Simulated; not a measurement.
# Single-point calculation, with input and output: C3H6S2

The run: single-point calculation of C3H6S2 (1,2-dithiolane). Method and program: PBE/cc-pVDZ, RKS.

The geometry comes from this level: PBE0-D4/def2-TZVP.

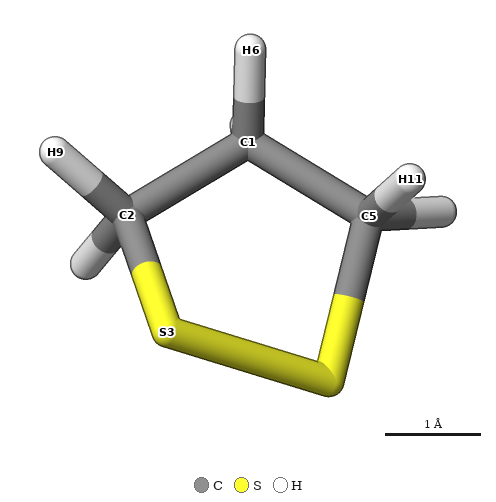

The input geometry (stick view, seen at a tilt; atoms are numbered from 1 in the order of the input). Bond lengths as drawn: C–C 1.54 Å, C–H 1.09 Å, C–S 1.81 Å and S–S 2.05 Å.

## The input
```yaml
crystal:
  periodic: [false, false, false]
  atoms:
    - {symbol: C, position_ang: [-0.396550, 0.604500, 0.214440]}
    - {symbol: C, position_ang: [-0.012890, -0.551730, 1.152530]}
    - {symbol: S, position_ang: [1.365860, -1.467590, 0.422440]}
    - {symbol: S, position_ang: [0.497060, -1.377810, -1.432750]}
    - {symbol: C, position_ang: [0.126470, 0.379240, -1.213670]}
    - {symbol: H, position_ang: [0.010150, 1.545120, 0.591820]}
    - {symbol: H, position_ang: [-1.484250, 0.701350, 0.205070]}
    - {symbol: H, position_ang: [-0.849150, -1.238940, 1.286410]}
    - {symbol: H, position_ang: [0.310830, -0.198400, 2.133780]}
    - {symbol: H, position_ang: [-0.608550, 0.656870, -1.972070]}
    - {symbol: H, position_ang: [1.041010, 0.947370, -1.387980]}
basis:
  gaussian: {orbitals: cc-pVDZ}
output: {orbitals: {seedname: orbitals}}
accuracy: high
hamiltonian: {xc: pbe}
magnetization: {spin_polarized: false, initial_magnetization: 0}
```

Hardware: 1 thread of Arm Neoverse V1, 24 GiB of memory available, shared host.

Launch command:
```bash
dft run input.yaml --threads 1 --pin off --max-ram 3480MiB --events-out events.jsonl --progress --plain --runs-dir runs
```

## Output
```
Functional definition: PBE
  name "PBE"
  parameter kappa = 0.804
  parameter beta = 0.06672455060314922
  exchange = pbe_x(kappa = kappa, mu = beta*pi^2/3)
  correlation = pbe_c(beta = beta)
2651 factors; integrals over basis functions are off by at most 3.9e-9 eV
mean field evaluation 1: about -24856.0626 eV, gradient 6.3e1 eV
mean field evaluation 2: about -24819.5968 eV, gradient 1.3e2 eV
mean field evaluation 4: about -24865.9712 eV, gradient 7.7e0 eV
mean field evaluation 8: about -24866.1462 eV, gradient 2.0e-1 eV
mean field evaluation 16: about -24866.1464 eV, gradient 4.5e-5 eV
mean field -24866.14635991 eV, -913.8140238473 hartree, gradient 2.4e-8 eV, S^2 0.000000; 0 other end points of the search recorded, 0 dependent functions left out
reference -24866.14636318 eV, -913.8140239673 hartree; 28, 28 occupied and 80, 80 virtual orbitals, 2651 factors
Total energy: -24866.14636318 eV, -913.8140239673 hartree
```

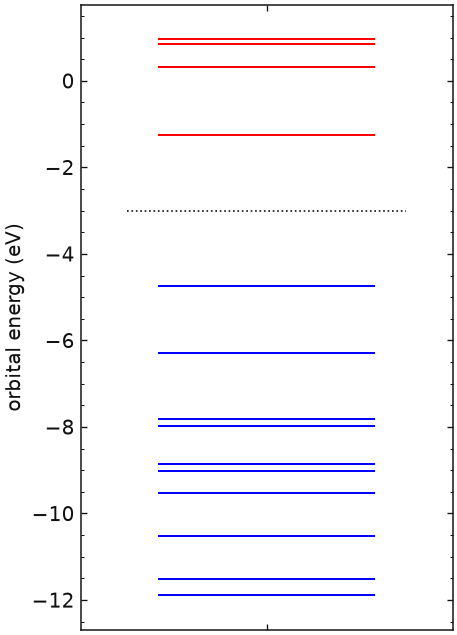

Orbital energies near the frontier; the dotted line parts filled from empty levels, and levels within 0.02 eV of each other stand side by side. Highest filled −4.75 eV, lowest empty −1.26 eV, 3.49 eV apart.

## Results in brief

| quantity | value |
| --- | --- |
| outcome | converged |
| total energy | −913.814024 hartree |
| basis functions | 108 |
| SCF solution under orbital rotations | stable |
| HOMO | −4.75 eV |
| LUMO | −1.26 eV |
| wall time | 12 s |
| peak memory | 0.35 GiB |
